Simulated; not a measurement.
**Run report: CAlClFNO (charge −1), geometry relaxation**

CAlClFNO, charge −1, multiplicity 2, computed with wB97X-V/def2-SVP, UKS.

The geometry comes from this level: PBE0-D4/def2-TZVP. Figures and captions count atoms from 1; the log counts them from 0 in places.

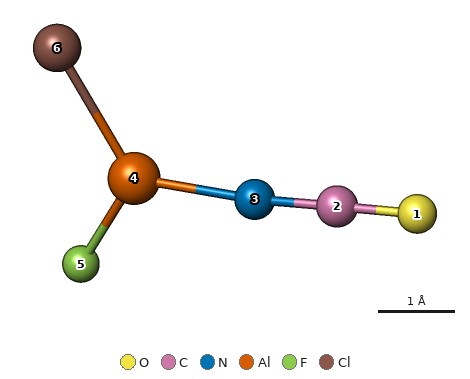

**Figure 1.** The structure as given in the input (ball-and-stick view, seen at a tilt; atoms are numbered from 1 in the order of the input). Sticks mark near contacts. Bond lengths as drawn: Al–Cl 2.06 Å, Al–F 1.63 Å, Al–N 1.74 Å, C–N 1.20 Å and C–O 1.16 Å.

**Input**
```yaml
crystal:
  periodic: [false, false, false]
  atoms:
    - {symbol: O, position_ang: [-1.726000, -0.301300, 2.353900]}
    - {symbol: C, position_ang: [-1.034500, -0.244700, 1.421600]}
    - {symbol: N, position_ang: [-0.321400, -0.196300, 0.461800]}
    - {symbol: Al, position_ang: [0.694800, 0.033100, -0.933400]}
    - {symbol: F, position_ang: [1.379200, -1.268200, -1.642400]}
    - {symbol: Cl, position_ang: [1.050000, 1.913400, -1.707800]}
basis:
  gaussian:
    orbitals: def2-SVP
total_charge: -1
magnetization:
  spin_polarized: true
  initial_magnetization: 1
hamiltonian:
  xc: {name: wB97X-V}
relax: {}
```

Run as:
```bash
dft run job.yaml --threads 1 --pin off --max-ram 3480MiB --events-out events.jsonl --progress --plain --runs-dir runs
```

**Log**
```
The last accepted step is kept in runs//last_step.txt (removed where the run ends without a failure and the disk answers)
Functional definition: wB97X-V
  name "wB97X-V"
  parameter omega = 0.3/bohr
  parameter cx = 0.167
  parameter cx1 = 0.603
  parameter cx2 = 1.194
  parameter css0 = 0.556
  parameter css1 = -0.257
  parameter cos0 = 1.219
  parameter cos1 = -1.850
  parameter b = 6.0
  parameter c = 0.01
  exchange = spin_sum(e_x_unif_sr(omega)*poly(b97_u_x, 1 - cx, cx1, cx2)) + cx*exact_x_sr(omega) + exact_x_lr(omega)
  correlation = spin_sum(e_c_pw_same_spin*poly(b97_u_same, css0, css1))
      + integral(e_c_pw_opposite_spin*poly(b97_u_opposite, cos0, cos1)) + vv10(b, c)
934 factors; integrals over basis functions are off by at most 3.1e-4 eV
249 factors; integrals over basis functions are off by at most 1.1e-6 eV
mean field evaluation 1: about -26394.6579 eV, gradient 2.7e1 eV
mean field evaluation 2: about -26394.8618 eV, gradient 2.9e1 eV
mean field evaluation 4: about -26397.6648 eV, gradient 2.0e0 eV
mean field evaluation 8: about -26397.7124 eV, gradient 1.5e-1 eV
mean field evaluation 16: about -26397.7131 eV, gradient 2.4e-3 eV
mean field evaluation 32: about -26397.7131 eV, gradient 5.7e-5 eV
mean field -26397.71310271 eV, -970.0980635119 hartree, gradient 8.6e-7 eV, S^2 0.751883; 2 other end points of the search recorded, 0 dependent functions left out
the calculation of the forces begins
reference -26397.71310465 eV, -970.0980635833 hartree; 31, 30 occupied and 61, 62 virtual orbitals, 934 factors
relax step   1: F+E_penalty+E_count = -26397.71310271 eV  Δ(F+E_penalty+E_count) = +0.000e0 eV  max|allowed force component| = 2.021e0 eV/Å  Δτ_max = 0.0000 Å  (141 SCF iters, accepted)
these checks for a lower state are left out or cut short: starts, cluster_reference, orbital_swaps, neighbouring_geometries, increment
934 factors; integrals over basis functions are off by at most 3.3e-4 eV
249 factors; integrals over basis functions are off by at most 1.1e-6 eV
mean field -26398.19464601 eV, -970.1157599018 hartree, gradient 2.1e-5 eV, S^2 0.751256; 0 other end points of the search recorded, 0 dependent functions left out
[... from here on the field's lines of each further geometry are left out, up to the last ...]
relax step   2: F+E_penalty+E_count = -26398.19464601 eV  Δ(F+E_penalty+E_count) = -4.815e-1 eV  max|allowed force component| = 3.425e0 eV/Å  Δτ_max = 0.1051 Å  (70 SCF iters, accepted)
relax step   3: F+E_penalty+E_count = -26398.64029790 eV  Δ(F+E_penalty+E_count) = -4.457e-1 eV  max|allowed force component| = 2.452e0 eV/Å  Δτ_max = 0.1953 Å  (46 SCF iters, accepted)
relax step   4: F+E_penalty+E_count = -26398.81133610 eV  Δ(F+E_penalty+E_count) = -1.710e-1 eV  max|allowed force component| = 2.610e0 eV/Å  Δτ_max = 0.0546 Å  (41 SCF iters, accepted)
relax step   5: F+E_penalty+E_count = -26399.34896106 eV  Δ(F+E_penalty+E_count) = -5.376e-1 eV  max|allowed force component| = 2.363e0 eV/Å  Δτ_max = 0.1943 Å  (38 SCF iters, accepted)
relax step   6: F+E_penalty+E_count = -26399.50135546 eV  Δ(F+E_penalty+E_count) = -1.524e-1 eV  max|allowed force component| = 1.752e0 eV/Å  Δτ_max = 0.1093 Å  (37 SCF iters, accepted)
relax step   7: F+E_penalty+E_count = -26399.63708707 eV  Δ(F+E_penalty+E_count) = -1.357e-1 eV  max|allowed force component| = 1.151e0 eV/Å  Δτ_max = 0.0814 Å  (38 SCF iters, accepted)
relax step   8: F+E_penalty+E_count = -26399.66766189 eV  Δ(F+E_penalty+E_count) = -3.057e-2 eV  max|allowed force component| = 2.556e-1 eV/Å  Δτ_max = 0.1684 Å  (37 SCF iters, accepted)
relax step   9: F+E_penalty+E_count = -26399.67803959 eV  Δ(F+E_penalty+E_count) = -1.038e-2 eV  max|allowed force component| = 1.432e-1 eV/Å  Δτ_max = 0.0495 Å  (38 SCF iters, accepted)
relax step  10: F+E_penalty+E_count = -26399.67899617 eV  Δ(F+E_penalty+E_count) = -9.566e-4 eV  max|allowed force component| = 1.151e-1 eV/Å  Δτ_max = 0.0152 Å  (38 SCF iters, accepted)
relax step  11: F+E_penalty+E_count = -26399.68113754 eV  Δ(F+E_penalty+E_count) = -2.141e-3 eV  max|allowed force component| = 3.384e-2 eV/Å  Δτ_max = 0.0521 Å  (38 SCF iters, accepted)
relax step  12: F+E_penalty+E_count = -26399.68138266 eV  Δ(F+E_penalty+E_count) = -2.451e-4 eV  max|allowed force component| = 4.312e-2 eV/Å  Δτ_max = 0.0201 Å  (37 SCF iters, accepted)
relax step  13: F+E_penalty+E_count = -26399.68158811 eV  Δ(F+E_penalty+E_count) = -2.054e-4 eV  max|allowed force component| = 1.120e-2 eV/Å  Δτ_max = 0.0146 Å  (37 SCF iters, accepted)
relax step  14: F+E_penalty+E_count = -26399.68162745 eV  Δ(F+E_penalty+E_count) = -3.935e-5 eV  max|allowed force component| = 6.705e-3 eV/Å  Δτ_max = 0.0054 Å  (32 SCF iters, accepted)
relax step  15: F+E_penalty+E_count = -26399.68161845 eV  Δ(F+E_penalty+E_count) = +9.001e-6 eV  max|allowed force component| = 1.869e-2 eV/Å  Δτ_max = 0.0111 Å  (37 SCF iters, rejected (line search))
relax step  16: F+E_penalty+E_count = -26399.68163696 eV  Δ(F+E_penalty+E_count) = -9.504e-6 eV  max|allowed force component| = 1.128e-2 eV/Å  Δτ_max = 0.0053 Å  (30 SCF iters, accepted)
relax step  17: F+E_penalty+E_count = -26399.68163674 eV  Δ(F+E_penalty+E_count) = +2.144e-7 eV  max|allowed force component| = 8.865e-3 eV/Å  Δτ_max = 0.0055 Å  (31 SCF iters, rejected (line search))
the calculation of the forces begins
reference -26399.68164295 eV, -970.1704060317 hartree; 31, 30 occupied and 61, 62 virtual orbitals, 934 factors
relax step  18: F+E_penalty+E_count = -26399.68164310 eV  Δ(F+E_penalty+E_count) = -6.147e-6 eV  max|allowed force component| = 4.058e-3 eV/Å  Δτ_max = 0.0026 Å  (29 SCF iters, accepted)
```

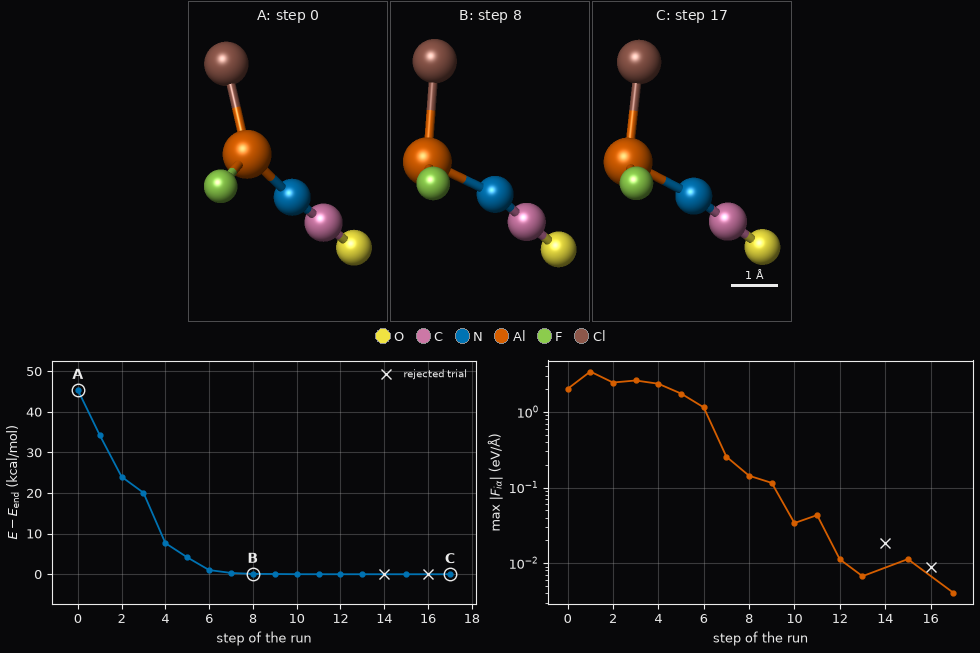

**Figure 2.** Frames of the relaxation (ball-and-stick view, seen at a tilt) above the curves, on which the letters mark them (the first geometry is step 0 here and step 1 in the log).

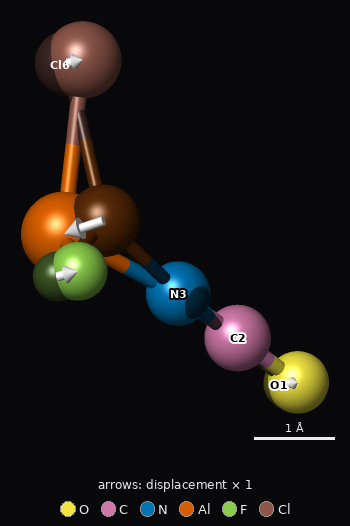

**Figure 3.** Start (faint) and end (solid) with the displacements as white arrows, at true length (ball-and-stick view, seen at a tilt). The two geometries are laid on each other by the best rigid fit. After 17 geometry steps the energy has fallen by 45.4 kcal/mol. The largest force component goes from 2 to 0.0041 eV/Å. The line search rejected the trial steps at points 14, 16 (counted from 0) and went back. The atom that moves furthest after the best rigid fit is Al4 (0.56 Å). Largest moves by element: Al 0.56 Å, F 0.28 Å, Cl 0.21 Å, O 0.12 Å, N 0.07 Å, C 0.03 Å. Among the contacts that change: Al4–Cl6 2.064 → 2.203 Å, N3–Al4 1.741 → 1.872 Å, Al4–F5 1.632 → 1.705 Å, O1–C2 1.162 → 1.191 Å. Among the angles that change: N3–Al4–Cl6 121.4° → 106.3°, N3–Al4–F5 119.2° → 107.0°, F5–Al4–Cl6 119.4° → 108.5°. (Atoms are counted from 1 in the order of the input.)

```
934 factors; integrals over basis functions are off by at most 3.5e-4 eV
249 factors; integrals over basis functions are off by at most 1.0e-6 eV
mean field -26399.68164310 eV, -970.1704060372 hartree, gradient 2.6e-5 eV, S^2 0.750864; 1 other end points of the search recorded, 0 dependent functions left out
the calculation of the forces begins
reference -26399.68164295 eV, -970.1704060317 hartree; 31, 30 occupied and 61, 62 virtual orbitals, 934 factors
Total energy: -26399.68164295 eV, -970.1704060317 hartree
Atom 0 at    -1.819938    -0.310193     2.292860 Å, force    -0.000979     0.000672     0.000214 eV/Å
Atom 1 at    -1.045012    -0.228255     1.392213 Å, force     0.003289    -0.001146    -0.001797 eV/Å
Atom 2 at    -0.277527    -0.148754     0.484988 Å, force    -0.004058     0.000692     0.002689 eV/Å
Atom 3 at     1.185029    -0.017791    -0.676666 Å, force     0.001828     0.000976    -0.001878 eV/Å
Atom 4 at     1.024389    -1.270772    -1.821487 Å, force     0.000069    -0.000600    -0.000088 eV/Å
Atom 5 at     0.975158     1.911765    -1.718208 Å, force    -0.000150    -0.000594     0.000860 eV/Å
Dipole moment:    -0.075083     0.075044     0.072216 e Å
```

**Trajectory as extended XYZ (Å, eV, eV/Å), 18 frames, from step=1 to step=18**
```
6
Properties=species:S:1:pos:R:3:forces:R:3 step=1 energy=-26397.71310
O    -1.7260   -0.3013    2.3539   -1.3613  -0.1053   1.8469
C    -1.0345   -0.2447    1.4216    1.2140   0.0779  -1.6534
N    -0.3214   -0.1963    0.4618   -1.3413  -0.2298   1.7764
Al    0.6948    0.0331   -0.9334    0.4214  -0.0375  -0.3844
F     1.3792   -1.2682   -1.6424    0.7990  -1.7260  -0.8556
Cl    1.0500    1.9134   -1.7078    0.2683   2.0208  -0.7298
6
Properties=species:S:1:pos:R:3:forces:R:3 step=2 energy=-26398.19465
O    -1.7630   -0.3004    2.3775   -0.1313   0.0102   0.5420
C    -1.0476   -0.2485    1.4380    0.2264  -0.0359  -0.8561
N    -0.3201   -0.2062    0.4863   -1.9561  -0.2446   0.5477
Al    0.7496    0.0124   -0.9289    3.4254   1.0768   1.8014
F     1.3781   -1.3324   -1.6731   -0.7173  -1.1442  -1.2896
Cl    1.0450    2.0111   -1.7461   -0.8472   0.3377  -0.7455
6
Properties=species:S:1:pos:R:3:forces:R:3 step=3 energy=-26398.64030
O    -1.8493   -0.2987    2.4077    1.8478   0.1210  -2.0805
C    -1.0729   -0.2548    1.4667   -1.0262  -0.1040   1.0507
N    -0.3020   -0.2234    0.5429   -1.4400  -0.1390   0.2863
Al    0.8947   -0.0238   -0.8896    2.4516   0.7954   0.8250
F     1.3434   -1.4549   -1.7553   -1.1382   0.4965  -0.1428
Cl    1.0282    2.1916   -1.8187   -0.6950  -1.1700   0.0613
6
Properties=species:S:1:pos:R:3:forces:R:3 step=4 energy=-26398.81134
O    -1.8437   -0.2984    2.3833    1.4126   0.0967  -1.4987
C    -1.0642   -0.2511    1.4573   -0.6616  -0.0803   0.5626
N    -0.2859   -0.2159    0.5407   -1.5679  -0.1139   0.3749
Al    0.9031   -0.0122   -0.8690    2.6095   0.7189   0.7925
F     1.3019   -1.4295   -1.7648   -1.0775   0.4094  -0.2335
Cl    1.0309    2.1430   -1.7938   -0.7151  -1.0309   0.0022
6
Properties=species:S:1:pos:R:3:forces:R:3 step=5 energy=-26399.34896
O    -1.8455   -0.2918    2.2974    0.0631   0.0033   0.0738
C    -1.0402   -0.2372    1.4268    0.6221   0.0098  -0.8285
N    -0.2219   -0.1934    0.5471   -1.8737  -0.0697   0.9906
Al    1.0017    0.0169   -0.7632    2.3629  -0.6192  -0.2693
F     1.1357   -1.3522   -1.8295   -0.6761   0.7594   0.2496
Cl    1.0123    1.9938   -1.7249   -0.4983  -0.0835  -0.2161
6
Properties=species:S:1:pos:R:3:forces:R:3 step=6 energy=-26399.50136
O    -1.8523   -0.2832    2.2507   -0.5511  -0.0316   0.6447
C    -1.0298   -0.2279    1.4078    1.0912   0.0273  -1.1743
N    -0.1892   -0.1839    0.5529   -1.6977  -0.0649   1.1026
Al    1.0861    0.0160   -0.6961    1.7525  -1.3810  -0.9205
F     1.0473   -1.2989   -1.8656   -0.2848   0.8955   0.7006
Cl    0.9801    1.9138   -1.6960   -0.3100   0.5546  -0.3532
6
Properties=species:S:1:pos:R:3:forces:R:3 step=7 energy=-26399.63709
O    -1.8302   -0.2998    2.2988   -0.6705  -0.0470   0.7328
C    -1.0554   -0.2337    1.4123    1.1026   0.0554  -1.1508
N    -0.2619   -0.1763    0.5171   -0.8136   0.0004   0.4786
Al    1.1331   -0.0016   -0.6798    0.7095  -0.3751   0.1055
F     1.0542   -1.2325   -1.8553   -0.1593  -0.0916   0.0172
Cl    1.0023    1.8799   -1.7395   -0.1687   0.4580  -0.1834
6
Properties=species:S:1:pos:R:3:forces:R:3 step=8 energy=-26399.66766
O    -1.7620   -0.3518    2.3672   -0.0011   0.0151  -0.0580
C    -1.0728   -0.2369    1.4025   -0.0044  -0.0151   0.0481
N    -0.3948   -0.1236    0.4281    0.2278   0.0230  -0.1709
Al    1.1509   -0.0085   -0.6581   -0.1661   0.1796  -0.1054
F     1.0737   -1.2645   -1.8127   -0.0345   0.0530   0.0997
Cl    1.0472    1.9212   -1.7733   -0.0217  -0.2556   0.1865
6
Properties=species:S:1:pos:R:3:forces:R:3 step=9 energy=-26399.67804
O    -1.7787   -0.3464    2.3359   -0.1432  -0.0052   0.1396
C    -1.0606   -0.2347    1.3955    0.0927  -0.0071  -0.0773
N    -0.3489   -0.1265    0.4463    0.0445   0.0370  -0.0722
Al    1.1559   -0.0023   -0.6618    0.0519  -0.0092  -0.0589
F     1.0450   -1.2624   -1.8059   -0.0135   0.0005   0.0260
Cl    1.0294    1.9082   -1.7562   -0.0325  -0.0161   0.0428
6
Properties=species:S:1:pos:R:3:forces:R:3 step=10 energy=-26399.67900
O    -1.7819   -0.3515    2.3300   -0.1151   0.0013   0.1131
C    -1.0582   -0.2312    1.3944    0.0632  -0.0128  -0.0575
N    -0.3426   -0.1130    0.4494    0.0503   0.0070  -0.0582
Al    1.1607   -0.0073   -0.6627    0.0313   0.0157  -0.0563
F     1.0415   -1.2662   -1.8071   -0.0164  -0.0035   0.0299
Cl    1.0226    1.9052   -1.7503   -0.0132  -0.0077   0.0290
6
Properties=species:S:1:pos:R:3:forces:R:3 step=11 energy=-26399.68114
O    -1.8090   -0.3367    2.3061    0.0034  -0.0088  -0.0071
C    -1.0495   -0.2331    1.3945    0.0228   0.0298  -0.0338
N    -0.2992   -0.1261    0.4750   -0.0204  -0.0075   0.0283
Al    1.1759   -0.0072   -0.6741    0.0143  -0.0312   0.0150
F     1.0228   -1.2714   -1.8079   -0.0033   0.0054  -0.0016
Cl    1.0012    1.9105   -1.7399   -0.0167   0.0125  -0.0007
6
Properties=species:S:1:pos:R:3:forces:R:3 step=12 energy=-26399.68138
O    -1.8184   -0.3350    2.2944    0.0397  -0.0050  -0.0375
C    -1.0455   -0.2309    1.3936   -0.0108   0.0279  -0.0063
N    -0.2822   -0.1226    0.4851   -0.0279  -0.0253   0.0431
Al    1.1833   -0.0112   -0.6756   -0.0011  -0.0237  -0.0041
F     1.0150   -1.2735   -1.8101    0.0024   0.0127   0.0104
Cl    0.9898    1.9092   -1.7337   -0.0022   0.0134  -0.0056
6
Properties=species:S:1:pos:R:3:forces:R:3 step=13 energy=-26399.68159
O    -1.8183   -0.3224    2.2934   -0.0024  -0.0016   0.0031
C    -1.0452   -0.2296    1.3922   -0.0109   0.0053   0.0112
N    -0.2802   -0.1371    0.4844    0.0111  -0.0010  -0.0104
Al    1.1840   -0.0138   -0.6762    0.0010  -0.0112  -0.0017
F     1.0192   -1.2727   -1.8142    0.0036   0.0061  -0.0006
Cl    0.9826    1.9116   -1.7259   -0.0023   0.0023  -0.0015
6
Properties=species:S:1:pos:R:3:forces:R:3 step=14 energy=-26399.68163
O    -1.8192   -0.3170    2.2935    0.0005   0.0011  -0.0002
C    -1.0453   -0.2288    1.3925    0.0001   0.0003  -0.0013
N    -0.2791   -0.1422    0.4849   -0.0046  -0.0008   0.0028
Al    1.1840   -0.0158   -0.6765    0.0067  -0.0024  -0.0012
F     1.0220   -1.2718   -1.8180   -0.0005   0.0020  -0.0004
Cl    0.9796    1.9117   -1.7226   -0.0022  -0.0003   0.0003
6
Properties=species:S:1:pos:R:3:forces:R:3 step=15 energy=-26399.68162 accepted=F
O    -1.8223   -0.3086    2.2907    0.0105   0.0008  -0.0123
C    -1.0444   -0.2287    1.3923    0.0048   0.0001  -0.0024
N    -0.2736   -0.1514    0.4875   -0.0187   0.0045   0.0178
Al    1.1864   -0.0172   -0.6768    0.0004  -0.0033  -0.0054
F     1.0222   -1.2700   -1.8214    0.0040  -0.0011  -0.0012
Cl    0.9738    1.9120   -1.7186   -0.0011  -0.0010   0.0035
6
Properties=species:S:1:pos:R:3:forces:R:3 step=16 energy=-26399.68164
O    -1.8190   -0.3120    2.2934   -0.0059   0.0019   0.0044
C    -1.0452   -0.2280    1.3920    0.0113  -0.0028  -0.0093
N    -0.2788   -0.1467    0.4841   -0.0067  -0.0009   0.0087
Al    1.1851   -0.0178   -0.6761   -0.0020   0.0047  -0.0047
F     1.0241   -1.2707   -1.8209    0.0012  -0.0027  -0.0002
Cl    0.9759    1.9113   -1.7188    0.0020  -0.0001   0.0011
6
Properties=species:S:1:pos:R:3:forces:R:3 step=17 energy=-26399.68164 accepted=F
O    -1.8206   -0.3077    2.2919    0.0004   0.0018  -0.0016
C    -1.0447   -0.2279    1.3919    0.0053  -0.0037  -0.0028
N    -0.2759   -0.1512    0.4855   -0.0089   0.0021   0.0057
Al    1.1854   -0.0185   -0.6774    0.0042   0.0029   0.0009
F     1.0248   -1.2714   -1.8223   -0.0008   0.0009  -0.0023
Cl    0.9731    1.9126   -1.7160   -0.0002  -0.0040   0.0000
6
Properties=species:S:1:pos:R:3:forces:R:3 step=18 energy=-26399.68164
O    -1.8199   -0.3102    2.2929   -0.0010   0.0007   0.0002
C    -1.0450   -0.2283    1.3922    0.0033  -0.0011  -0.0018
N    -0.2775   -0.1488    0.4850   -0.0041   0.0007   0.0027
Al    1.1850   -0.0178   -0.6767    0.0018   0.0010  -0.0019
F     1.0244   -1.2708   -1.8215    0.0001  -0.0006  -0.0001
Cl    0.9752    1.9118   -1.7182   -0.0001  -0.0006   0.0009
```

**Summary**

```json
{"quantity": "outcome", "value": "converged"}
{"quantity": "total energy", "value": "−970.170406 hartree"}
{"quantity": "basis functions", "value": "92"}
{"quantity": "largest force", "value": "0.005 eV/Å"}
{"quantity": "⟨S²⟩", "value": "0.751"}
{"quantity": "SCF solution under orbital rotations", "value": "stable"}
{"quantity": "hardware", "value": "1 thread of Intel Xeon (Granite Rapids), 32 GiB of memory available, shared host"}
{"quantity": "wall time", "value": "3.7 min"}
{"quantity": "peak memory", "value": "0.48 GiB"}
```
